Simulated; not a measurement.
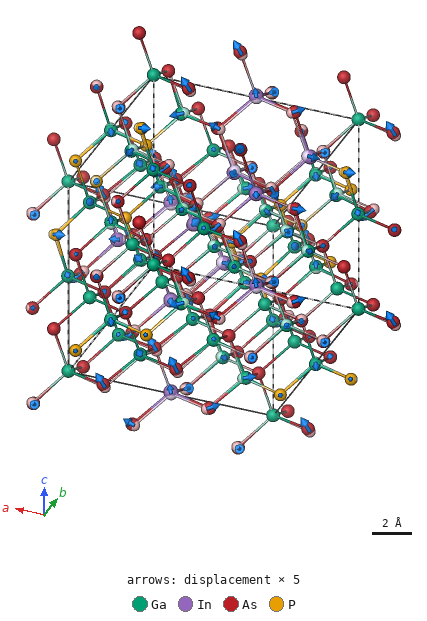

This is a relaxation of crystalline Ga26In6As26P6 (a generated structure). The starting structure is drawn faded, the final one solid; blue arrows show the displacements, magnified 5 times.

A ball-and-stick model of the cell of the calculation, seen from a free direction.

Theory: DFT, PBEsol, PAW, plane waves. Set-up: plane-wave cutoff 420 eV; k-point mesh 1 × 1 × 1; mesh shifted by (0.25, 0.25, 0.25); no spin polarisation; cell relaxed at fixed shape; force threshold 0.03 eV/Å; at most 80 steps.

What did the optimiser do to the structure, and how much energy did it gain?

An As atom moves most relative to the cell: 0.22 Å along [2 2 1]. Largest moves by element: As 0.22 Å, P 0.19 Å, Ga 0.16 Å, In 0.16 Å. The volume changes by −0.2 %, with a = b = c 11.403 → 11.394 Å (−0.1 %). Among the contacts that change: As–In 2.407 → 2.575 Å, As–In 2.442 → 2.597 Å, Ga–P 2.520 → 2.389 Å, As–In 2.465 → 2.590 Å. Among the angles between lasting bonds that change: As–Ga–As 111.0° → 103.4°, Ga–As–Ga 108.6° → 115.3°, Ga–As–In 110.0° → 104.0°. The space group stays P1 (No. 1). Over 5 geometry steps the energy falls by 42.5 meV per atom. Largest force component: 1.4 eV/Å at the start, 0.0037 eV/Å at the end. The pressure goes from 0.68 to 0.00 GPa.

Time and hardware: the run behind this (64 atoms in its input) needed 36 s of wall time on one NVIDIA H100 GPU, with 4 threads of AMD EPYC 7R13. Launch command: `dft run in.yaml --threads 4 --pin off --max-ram 61750MiB --runs-dir r --events-out ev --progress --plain --backend cuda --devices 0, --max-vram 37GiB`. The host was shared, so the time is rough. The program was a development build.
